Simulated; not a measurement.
```sh
dft run in.yaml --threads 2 --pin off --events-out ev --progress --plain --max-ram 4352MiB
```

```yaml
crystal:
  periodic: [false, false, false]
  atoms:
    - {symbol: B, position_ang: [-0.318787, -0.229692, -0.229609]}
    - {symbol: C, position_ang: [0.617203, -1.414703, 0.027497]}
    - {symbol: O, position_ang: [-0.777984, -1.469247, -0.447434]}
    - {symbol: Al, position_ang: [-0.905414, 1.789542, -0.326285]}
    - {symbol: H, position_ang: [0.746849, -1.839923, 1.018604]}
    - {symbol: H, position_ang: [1.333812, -1.752567, -0.715623]}
    - {symbol: H, position_ang: [-0.653278, 2.630041, -1.649230]}
    - {symbol: H, position_ang: [-1.530719, 2.499537, 0.948508]}
basis:
  gaussian: {orbitals: def2-TZVPP}
hamiltonian: {xc: {name: wB97M-V}}
```

What structure does this define?

The molecule is CH4AlBO. The point group is Cs. Coordination, clear cases only: 1 Al trigonal planar.

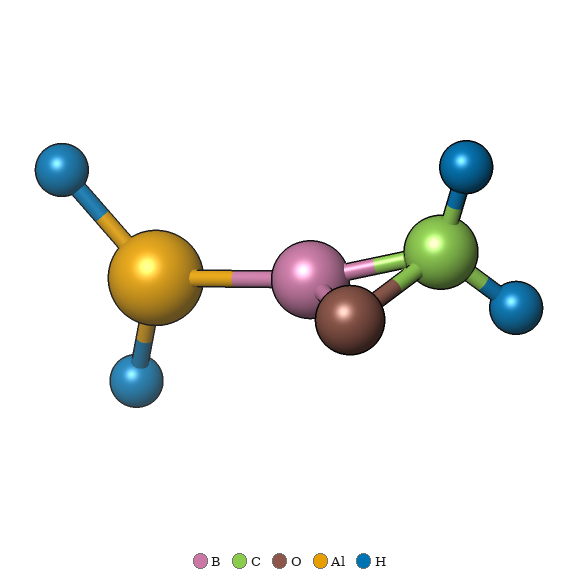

Time and hardware: the wB97M-V/def2-TZVPP run behind this (8 atoms in its input) took 8 s on 2 threads of Arm Neoverse V2. The host was shared, so the time is rough. The program was a development build.
